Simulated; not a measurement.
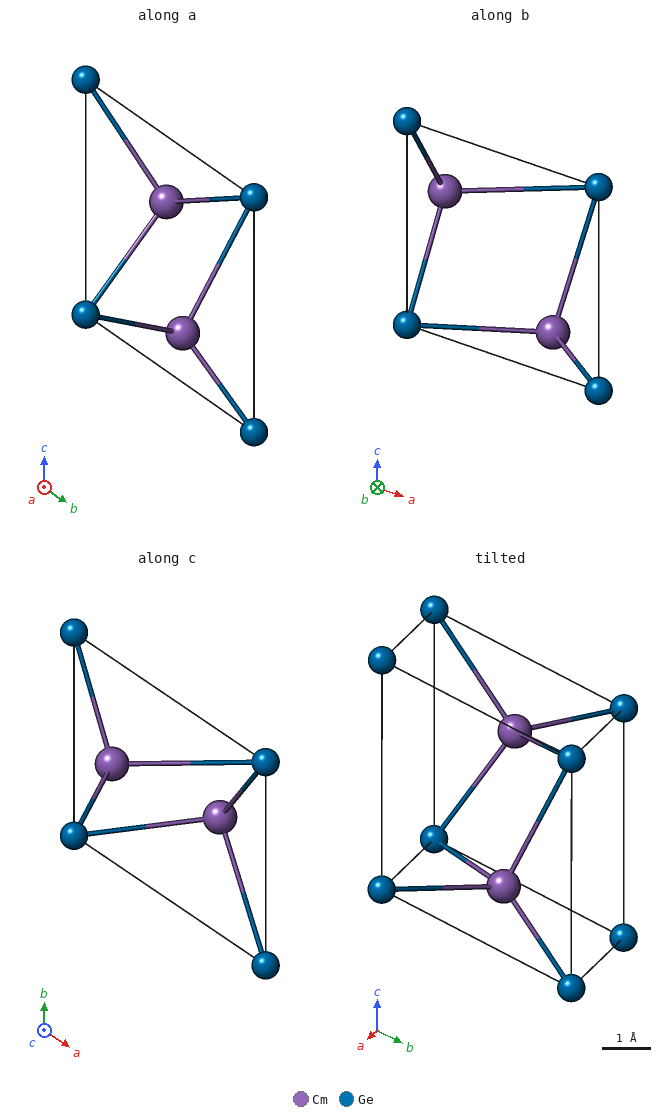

A ball-and-stick rendering, viewed along the a axis, along the b axis, along the c axis and slightly off an axis. The outline marks the unit cell.

Lattice parameters: a = 4.8723 Å, b = 4.9372 Å, c = 4.9483 Å, α = 119.901°, β = 90.386°, γ = 118.842°.

Q: Write down what is shown as a CIF in P1 with every atom of the cell, with free fractional coordinates to two decimals.

A:
```cif
data_structure
_symmetry_space_group_name_H-M 'P 1'
_symmetry_Int_Tables_number 1
_cell_length_a 4.8723
_cell_length_b 4.9372
_cell_length_c 4.9483
_cell_angle_alpha 119.901
_cell_angle_beta 90.386
_cell_angle_gamma 118.842
_cell_volume 85.46
loop_
_atom_site_label
_atom_site_type_symbol
_atom_site_fract_x
_atom_site_fract_y
_atom_site_fract_z
_atom_site_occupancy
Cm1 Cm 0.20 0.48 0.72 1
Cm2 Cm 0.76 0.58 0.21 1
Ge1 Ge 0.00 0.00 0.00 1
```

The structure was taken from a structure type filled with these elements by a generator (whether the compound takes this form wasn't checked). The cell was then strained or its atoms displaced on purpose. It was set up as input for a calculation with the program.

Cost: the PBE single point behind this (3 atoms in its input) was stopped at its time limit after 4 min of wall time on 2 threads (processor not recorded). The program was a development build.
